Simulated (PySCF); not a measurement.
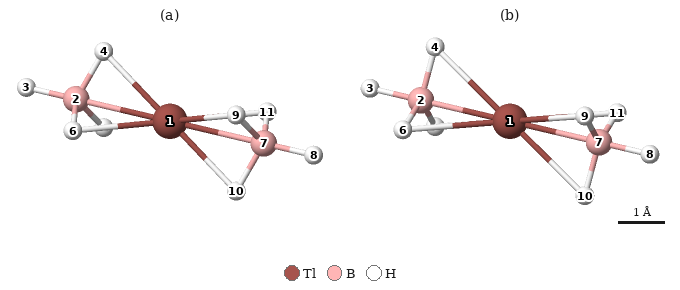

The structure of TlB$_{2}$H$_{8}$ (charge +1) before (left) and after (right) a relaxation, at one scale.

A ball-and-stick model, seen at a tilt.

Level of theory: RKS r2SCAN, Tl def2-SVP with ECP60, B def2-SVP, H def2-SVP; non-relativistic Hamiltonian with scalar-relativistic core potentials; density fitting (PySCF 2.14.0). Set-up: symmetry kept (D3d).

Question: What changed between the two?

Answer: Over 8 geometry steps the energy falls by 13.6 kcal/mol. Largest force component: 2.7 eV/Å at the start, 0.0046 eV/Å at the end. The largest moves after the best rigid fit, 0.23 Å, are those of H atoms. Largest moves by element: H 0.23 Å, B 0.11 Å. Tl stays in place. Among the contacts that change: H–Tl 2.189 → 2.404 Å, B–Tl 2.260 → 2.145 Å, B–H 1.200 → 1.227 Å, B–H 1.250 → 1.236 Å. Among the angles between lasting bonds that change: Tl–B–H 70.6° → 86.2°, H–B–H 109.4° → 93.8°, H–B–H 109.5° → 119.6°.

Run time: the PySCF run behind this (11 atoms in its input) took 38 s on 2 threads of Arm Neoverse V2. The host was shared with other jobs.
